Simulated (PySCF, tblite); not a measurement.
# C7H4F4: changes of charge, part 2 of 3

tblite 0.8.0 and PySCF 2.14.0. Atoms count from 0. The steps go on from the part before.

### 8 Geometry optimisation with GFN2-xTB

This step treats C₇H₄F₄+ (doublet), labelled `F[C]1C=CC(C(F)(F)F)=C[CH+]1` (the label fixes atoms and charge, not where charge and spin sit).

What the job is given:

```
{"job": {"kind": "relax", "xc": "GFN2-xTB", "basis": "xTB"}, "charge": 1, "multiplicity": 2}
F      3.386000    -0.189400    -0.305200
C      2.038500    -0.097700    -0.201500
C      1.462500     1.136100    -0.114900
C      0.058400     1.229800    -0.013500
C     -0.702400     0.043500     0.084200
C     -2.208000     0.112900     0.157800
F     -2.616400     1.317700     0.570400
F     -2.765700    -0.109900    -1.012000
F     -2.666100    -0.806600     1.016100
C     -0.081900    -1.202600     0.022100
C      1.301800    -1.286100    -0.117800
H      2.054700     2.035000    -0.166100
H     -0.444100     2.189000     0.079500
H     -0.661500    -2.114400     0.070000
H      1.817200    -2.225600    -0.155500
```

Output:

```text
step      E/eV     max force
  0    -963.17861    2.562
  1    -963.31557    0.600
  2    -963.32706    0.279
  3    -963.33730    0.178
  4    -963.34050    0.140
  5    -963.34253    0.080
  6    -963.34348    0.082
  7    -963.34425    0.065
  8    -963.34481    0.064
  9    -963.34527    0.072
 10    -963.34571    0.082
 11    -963.34628    0.085
 12    -963.34714    0.093
 13    -963.34841    0.132
 14    -963.34991    0.144
 15    -963.35409    0.172
 16    -963.35672    0.172
 17    -963.36078    0.141
 18    -963.36192    0.104
 19    -963.36316    0.089
 20    -963.36416    0.073
 21    -963.36518    0.067
 22    -963.36586    0.077
 23    -963.36674    0.089
 24    -963.36758    0.082
 25    -963.36831    0.065
 26    -963.36877    0.076
 27    -963.36914    0.074
 28    -963.36957    0.061
 29    -963.37006    0.047
 30    -963.37047    0.041
 31    -963.37074    0.043
 32    -963.37094    0.049
 33    -963.37117    0.048
 34    -963.37146    0.040
 35    -963.37173    0.041
 36    -963.37194    0.033
 37    -963.37211    0.035
 38    -963.37226    0.029
 39    -963.37238    0.028
 40    -963.37250    0.027
 41    -963.37264    0.034
 42    -963.37287    0.044
 43    -963.37319    0.056
 44    -963.37351    0.043
 45    -963.37373    0.034
 46    -963.37386    0.027
 47    -963.37397    0.025
 48    -963.37406    0.023
 49    -963.37412    0.015
 50    -963.37416    0.012
 51    -963.37419    0.011
 52    -963.37421    0.007
```

Relaxation path: (not every step is listed)

| step | energy from step 0 (eV) | largest force (eV/Å) |
| --- | --- | --- |
| 0 | 0.0000 | 2.5618 |
| 1 | -0.1370 | 0.6004 |
| 2 | -0.1484 | 0.2789 |
| 3 | -0.1587 | 0.1777 |
| 4 | -0.1619 | 0.1404 |
| 5 | -0.1639 | 0.0802 |
| 6 | -0.1649 | 0.0816 |
| 7 | -0.1656 | 0.0651 |
| 8 | -0.1662 | 0.0643 |
| 11 | -0.1677 | 0.0848 |
| 14 | -0.1713 | 0.1438 |
| 17 | -0.1822 | 0.1407 |
| 20 | -0.1855 | 0.0727 |
| 23 | -0.1881 | 0.0891 |
| 26 | -0.1902 | 0.0755 |
| 29 | -0.1914 | 0.0474 |
| 32 | -0.1923 | 0.0487 |
| 35 | -0.1931 | 0.0415 |
| 38 | -0.1936 | 0.0291 |
| 41 | -0.1940 | 0.0344 |
| 44 | -0.1949 | 0.0430 |
| 47 | -0.1954 | 0.0248 |
| 48 | -0.1954 | 0.0228 |
| 49 | -0.1955 | 0.0147 |
| 50 | -0.1955 | 0.0122 |
| 51 | -0.1956 | 0.0113 |
| 52 | -0.1956 | 0.0073 |

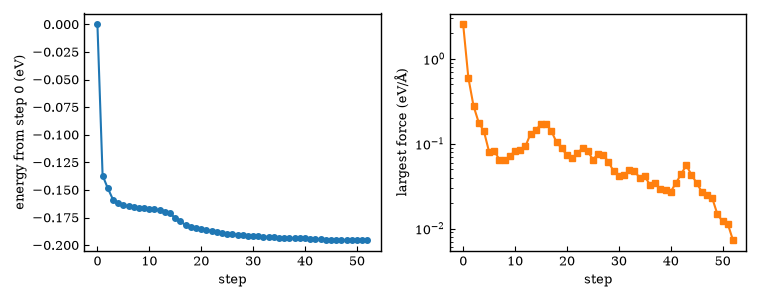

Energy and force, step by step.

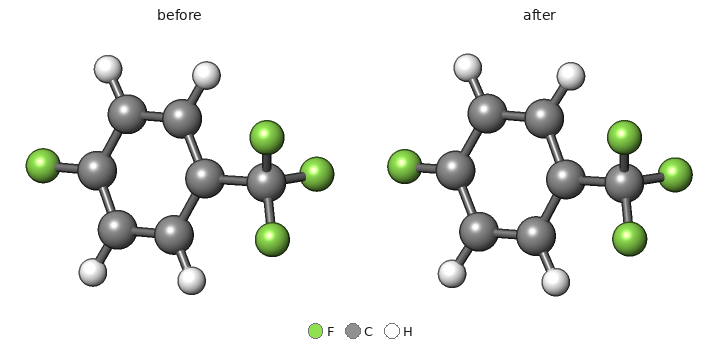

Before and after, at one scale.

Close pairs (by a distance rule), those that changed most:

```
  bond  before (Å)  after (Å)  change (Å)
 F0–C1       1.355      1.301      -0.054
 C1–C2       1.364      1.418      +0.053
 C2–C3       1.411      1.374      -0.037
 C5–F7       1.315      1.343      +0.028
 C4–C5       1.509      1.534      +0.025
C9–C10       1.393      1.373      -0.020
 C5–F6       1.337      1.320      -0.018
 C5–F8       1.339      1.321      -0.017
```

The end geometry stands in the next job.

### 9 Infrared spectrum with GFN2-xTB

What the job is given:

```
{"job": {"kind": "ir", "xc": "GFN2-xTB", "basis": "xTB"}, "charge": 1, "multiplicity": 2}
F      3.336893    -0.181507    -0.270911
C      2.046043    -0.109240    -0.129246
C      1.430865     1.168034    -0.107328
C      0.058874     1.243326    -0.091176
C     -0.679399     0.051791     0.018689
C     -2.195734     0.118330     0.238383
F     -2.597228     1.299774     0.668208
F     -2.744576    -0.103299    -0.966639
F     -2.626886    -0.815724     1.067655
C     -0.075053    -1.218019    -0.065181
C      1.295005    -1.307613    -0.085231
H      2.047703     2.057917    -0.104336
H     -0.442616     2.202266    -0.088682
H     -0.685545    -2.112935    -0.066978
H      1.804658    -2.261594    -0.103612
```

Output:

```text
mode    cm-1     km/mol
  1      16.0      0.21
  2      70.9      5.99
  3     153.8      7.46
  4     179.2      2.63
  5     261.6     35.32
  6     303.8      1.65
  7     326.6     22.34
  8     344.7      2.15
  9     360.8     11.67
 10     401.3      1.39
 11     445.7      3.97
 12     515.2      5.75
 13     521.5     57.80
 14     546.3     38.56
 15     677.9      2.51
 16     687.9      1.43
 17     696.3      8.00
 18     824.6      5.39
 19     838.0     99.26
 20     899.4      0.71
 21     910.5      0.74
 22     960.4      6.30
 23    1001.3    131.49
 24    1055.9    175.34
 25    1100.9     58.27
 26    1136.7     11.03
 27    1140.3    264.17
 28    1160.1    469.34
 29    1186.9      5.52
 30    1264.8    142.02
 31    1279.7     44.42
 32    1325.4     26.39
 33    1401.8    172.22
 34    1415.5     33.29
 35    1517.3    148.54
 36    3050.9     19.07
 37    3061.3     53.43
 38    3075.3     65.17
 39    3080.9     60.81
ZPE 234.453  H(298)-E 262.690  G(298)-E 140.145 kJ/mol  S 411.02 J/(mol K)
```

Which atoms move in the most intense modes:

```csv
cm⁻¹,km/mol,atoms
838,99.3,"H11 17 %, H14 16 %, H13 14 %, H12 11 %"
1001,131.5,"C5 57 %, F7 24 %"
1056,175.3,"C5 35 %, C4 21 %, F8 11 %"
1140,264.2,"C5 61 %, F8 15 %"
1160,469.3,"C5 49 %, C4 24 %, F6 10 %"
1265,142.0,"C1 27 %, H13 22 %, C9 12 %, F0 12 %"
1402,172.2,"C1 35 %, C3 12 %"
1517,148.5,"C10 25 %, C2 24 %, C9 22 %, C3 19 %"
```

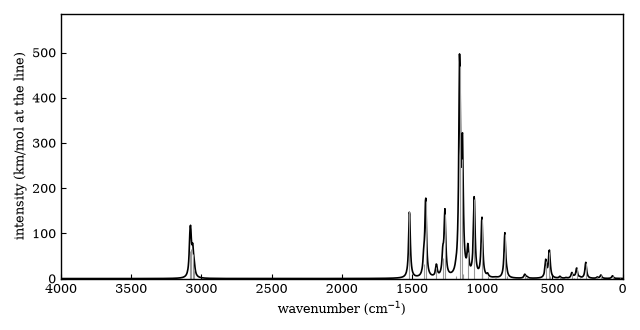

The infrared spectrum from these modes, unscaled. Lines are broadened to a width of 14 cm⁻¹ (Lorentzian).

### 10 Geometry optimisation at PBE0-D3(BJ)/def2-SVP

This step treats C7H4F4+ (doublet), labelled `F[C]1C=CC(C(F)(F)F)=C[CH+]1` (the label fixes atoms and charge, not where charge and spin sit).

The job, as its differences from that of step 9:

```diff
@@ -1,2 +1,2 @@
-{"job": {"kind": "ir", "xc": "GFN2-xTB", "basis": "xTB"}, "charge": 1, "multiplicity": 2}
+{"job": {"xc": "PBE0", "basis": "def2-SVP", "d3": "d3bj", "grid": 1, "kind": "geom"}, "charge": 1, "multiplicity": 2}
 F      3.336893    -0.181507    -0.270911
```

Output:

```text
step   0  E = -667.01118899  max force = 0.022576
step   1  E = -667.01392774  max force = 0.010287
step   2  E = -667.01484933  max force = 0.004595
step   3  E = -667.01480069  max force = 0.006577
step   4  E = -667.01509352  max force = 0.001508
step   5  E = -667.01509674  max force = 0.001334
step   6  E = -667.01510743  max force = 0.000344
optimisation converged
```

Wall time 3.7 min (1 thread of Arm Neoverse V2, shared host); peak memory 0.73 GiB.

Step by step: (the energy doesn't fall at every step)

```csv
step,energy from step 0 (eV),largest force component (eV/Å)
0,0.0000,1.1609
1,-0.0745,0.5290
2,-0.0996,0.2363
3,-0.0983,0.3382
4,-0.1062,0.0775
5,-0.1063,0.0686
6,-0.1066,0.0177
```

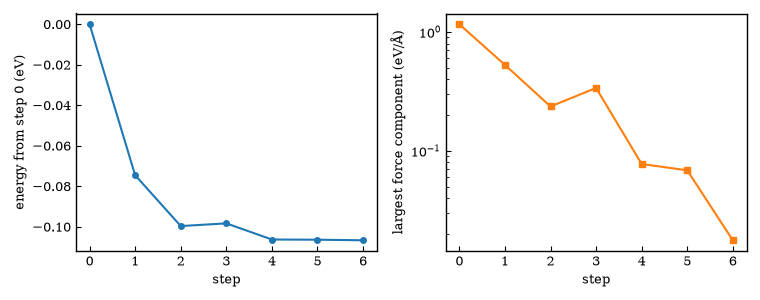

Energy and force, step by step.

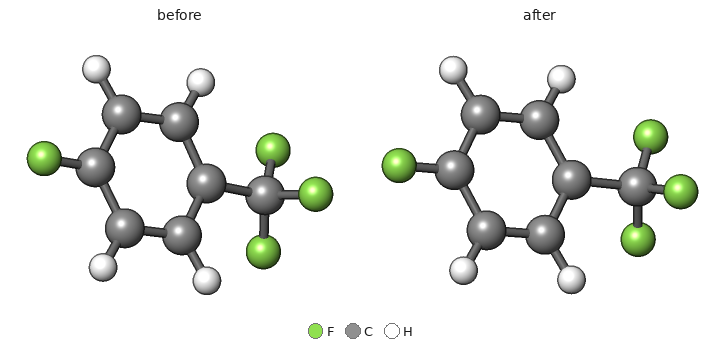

The geometry before (left) and after (right).

Distances of close pairs at the start and the end, largest changes first:

```csv
bond,before (Å),after (Å),change (Å)
C4–C9,1.409,1.430,+0.022
C5–F7,1.343,1.324,-0.019
F0–C1,1.301,1.282,-0.019
C3–C4,1.406,1.422,+0.016
C1–C2,1.418,1.429,+0.011
C10–H14,1.082,1.093,+0.011
C2–H11,1.083,1.093,+0.010
C3–H12,1.082,1.092,+0.010
```

The next job starts from the end point, and lists it.

| at the end point | value |
| --- | --- |
| point group (found at 0.08 Å tolerance) | C1 |
| rotational constants (GHz, main isotopes) | 2.769, 0.630, 0.564 |
| ⟨S²⟩ | 0.767 |

### 11 Harmonic vibrations (C₇H₄F₄+ (doublet), F[C]1C=CC(C(F)(F)F)=C[CH+]1): PBE0-D3(BJ)/def2-SVP

What the job is given:

```
{"job": {"xc": "PBE0", "basis": "def2-SVP", "d3": "d3bj", "grid": 2, "kind": "hessian"}, "charge": 1, "multiplicity": 2}
F      3.313413    -0.258004     0.150950
C      2.037094    -0.156521     0.084007
C      1.463423     1.151309     0.037476
C      0.098915     1.257005    -0.016967
C     -0.692200     0.075801    -0.026458
C     -2.211417     0.167169    -0.099568
F     -2.626745     1.400100     0.120822
F     -2.593084    -0.216610    -1.307897
F     -2.740868    -0.645085     0.800728
C     -0.100535    -1.226016     0.008877
C      1.259702    -1.350107     0.064484
H      2.126433     2.020192     0.050227
H     -0.391338     2.232502    -0.047825
H     -0.743476    -2.109759    -0.000636
H      1.768927    -2.316302     0.098850
```

Output:

```text
coarse grid: 14432 points
cycle   1  E = -666.7317469040  dE =  2.366e+00  |g| = 7.157e-01  |ddm| = 3.296e+00
cycle   2  E = -666.5143472787  dE =  2.174e-01  |g| = 1.098e+00  |ddm| = 1.450e+00
cycle   3  E = -666.9226960941  dE = -4.083e-01  |g| = 7.826e-02  |ddm| = 9.037e-01
cycle   4  E = -666.9240159872  dE = -1.320e-03  |g| = 5.099e-02  |ddm| = 1.234e-01
cycle   5  E = -666.9251412976  dE = -1.125e-03  |g| = 1.613e-02  |ddm| = 6.622e-02
cycle   6  E = -666.9252806814  dE = -1.394e-04  |g| = 7.032e-03  |ddm| = 2.185e-02
cycle   7  E = -666.9253130886  dE = -3.241e-05  |g| = 2.647e-03  |ddm| = 9.124e-03
cycle   8  E = -666.9253213780  dE = -8.289e-06  |g| = 1.289e-03  |ddm| = 5.647e-03
final grid: 146360 points
cycle   9  E = -667.0151126121  dE = -4.317e-05  |g| = 4.862e-03  |ddm| = 2.917e-02
cycle  10  E = -667.0151054597  dE =  7.152e-06  |g| = 6.667e-03  |ddm| = 1.143e-02
cycle  11  E = -667.0151235703  dE = -1.811e-05  |g| = 1.112e-03  |ddm| = 6.889e-03
cycle  12  E = -667.0151241818  dE = -6.116e-07  |g| = 3.923e-04  |ddm| = 1.454e-03
cycle  13  E = -667.0151243007  dE = -1.189e-07  |g| = 1.702e-04  |ddm| = 5.521e-04
cycle  14  E = -667.0151243563  dE = -5.561e-08  |g| = 1.084e-04  |ddm| = 4.283e-04
cycle  15  E = -667.0151243835  dE = -2.714e-08  |g| = 5.775e-05  |ddm| = 3.796e-04
cycle  16  E = -667.0151243890  dE = -5.563e-09  |g| = 2.075e-05  |ddm| = 1.952e-04
cycle  17  E = -667.0151243897  dE = -6.351e-10  |g| = 8.724e-06  |ddm| = 6.378e-05
cycle  18  E = -667.0151243898  dE = -8.640e-11  |g| = 4.202e-06  |ddm| = 1.813e-05
converged SCF energy = -667.0151243898

mode    cm-1
  1      -3.5
  2      76.0
  3     173.7
  4     200.2
  5     297.8
  6     328.6
  7     359.1
  8     367.1
  9     439.4
 10     512.2
 11     549.9
 12     585.3
 13     593.1
 14     598.0
 15     757.0
 16     775.3
 17     784.1
 18     849.1
 19     882.4
 20     986.6
 21    1010.7
 22    1018.0
 23    1092.2
 24    1128.5
 25    1176.3
 26    1231.9
 27    1261.2
 28    1303.0
 29    1343.5
 30    1396.3
 31    1408.2
 32    1411.8
 33    1532.5
 34    1546.1
 35    1724.1
 36    3235.1
 37    3238.0
 38    3246.4
 39    3249.3
ZPE 255.231  H(298)-E 281.410  G(298)-E 160.678 kJ/mol  S 404.94 J/(mol K)
```

Run time: 38 min. Hardware: 1 thread of Arm Neoverse V2, shared host; peak memory 2.8 GiB.

Zero-point energy 255.23 kJ/mol (xTB gave 234.45).

### 12 Single point (C₇H₄F₄): wB97X-D3(BJ)/ma-def2-SVP

Geometry: PBE0-D3(BJ)/def2-SVP, that of another charge or spin state.

The job, as its differences from that of step 11:

```diff
@@ -1,2 +1,2 @@
-{"job": {"xc": "PBE0", "basis": "def2-SVP", "d3": "d3bj", "grid": 2, "kind": "hessian"}, "charge": 1, "multiplicity": 2}
+{"job": {"kind": "sp", "xc": "wB97X", "basis": "ma-def2-SVP", "d3": "d3bj", "grid": 2}, "charge": 0, "multiplicity": 1}
 F      3.313413    -0.258004     0.150950
```

Output:

```text
coarse grid: 14432 points
cycle   1  E = -667.9158666937  dE =  2.490e+00  |g| = 9.848e-01  |ddm| = 9.379e+00
cycle   2  E = -667.9561046836  dE = -4.024e-02  |g| = 9.731e-01  |ddm| = 3.138e+00
cycle   3  E = -668.1044799703  dE = -1.484e-01  |g| = 7.187e-02  |ddm| = 1.708e+00
cycle   4  E = -668.1054100893  dE = -9.301e-04  |g| = 2.963e-02  |ddm| = 2.174e-01
cycle   5  E = -668.1056077990  dE = -1.977e-04  |g| = 9.185e-03  |ddm| = 9.334e-02
cycle   6  E = -668.1056289521  dE = -2.115e-05  |g| = 1.986e-03  |ddm| = 2.266e-02
cycle   7  E = -668.1056302361  dE = -1.284e-06  |g| = 5.960e-04  |ddm| = 6.584e-03
final grid: 146360 points
cycle   8  E = -668.1997360942  dE = -3.265e-05  |g| = 6.049e-03  |ddm| = 1.479e-01
cycle   9  E = -668.1997367576  dE = -6.634e-07  |g| = 5.820e-03  |ddm| = 1.543e-02
cycle  10  E = -668.1997416928  dE = -4.935e-06  |g| = 3.853e-04  |ddm| = 8.363e-03
cycle  11  E = -668.1997417241  dE = -3.132e-08  |g| = 1.400e-04  |ddm| = 1.388e-03
cycle  12  E = -668.1997417292  dE = -5.117e-09  |g| = 3.942e-05  |ddm| = 6.028e-04
converged SCF energy = -668.1997417292
```

It took 19 s on 1 thread of Arm Neoverse V2, shared host; peak memory 1 GiB.

### 13 Single point (C₇H₄F₄+ (doublet), F[C]1C=CC(C(F)(F)F)=C[CH+]1): wB97X-D3(BJ)/ma-def2-SVP

Geometry: PBE0-D3(BJ)/def2-SVP.

The job, as its differences from that of step 12:

```diff
@@ -1,2 +1,2 @@
-{"job": {"kind": "sp", "xc": "wB97X", "basis": "ma-def2-SVP", "d3": "d3bj", "grid": 2}, "charge": 0, "multiplicity": 1}
+{"job": {"kind": "sp", "xc": "wB97X", "basis": "ma-def2-SVP", "d3": "d3bj", "grid": 2}, "charge": 1, "multiplicity": 2}
 F      3.313413    -0.258004     0.150950
```

Output:

```text
final grid: 146360 points
cycle   1  E = -667.8411058102  dE = -2.439e-02  |g| = 1.513e-01  |ddm| = 1.387e+00
cycle   2  E = -667.8470790535  dE = -5.973e-03  |g| = 1.109e-01  |ddm| = 8.595e-01
cycle   3  E = -667.8525737423  dE = -5.495e-03  |g| = 1.934e-02  |ddm| = 3.234e-01
cycle   4  E = -667.8527702465  dE = -1.965e-04  |g| = 6.639e-03  |ddm| = 3.956e-02
cycle   5  E = -667.8528640315  dE = -9.379e-05  |g| = 3.224e-03  |ddm| = 2.434e-02
cycle   6  E = -667.8528853365  dE = -2.130e-05  |g| = 1.346e-03  |ddm| = 1.101e-02
cycle   7  E = -667.8528903096  dE = -4.973e-06  |g| = 7.922e-04  |ddm| = 6.433e-03
cycle   8  E = -667.8528922374  dE = -1.928e-06  |g| = 4.692e-04  |ddm| = 3.519e-03
cycle   9  E = -667.8528932018  dE = -9.645e-07  |g| = 2.554e-04  |ddm| = 2.800e-03
cycle  10  E = -667.8528934542  dE = -2.524e-07  |g| = 1.292e-04  |ddm| = 1.557e-03
cycle  11  E = -667.8528935093  dE = -5.507e-08  |g| = 5.493e-05  |ddm| = 7.734e-04
cycle  12  E = -667.8528935173  dE = -8.045e-09  |g| = 3.818e-05  |ddm| = 2.159e-04
converged SCF energy = -667.8528935173
```

Run time: 49 s. Hardware: 1 thread of Arm Neoverse V2, shared host; peak memory 1.3 GiB.

(Continued in part 3 of 3.)
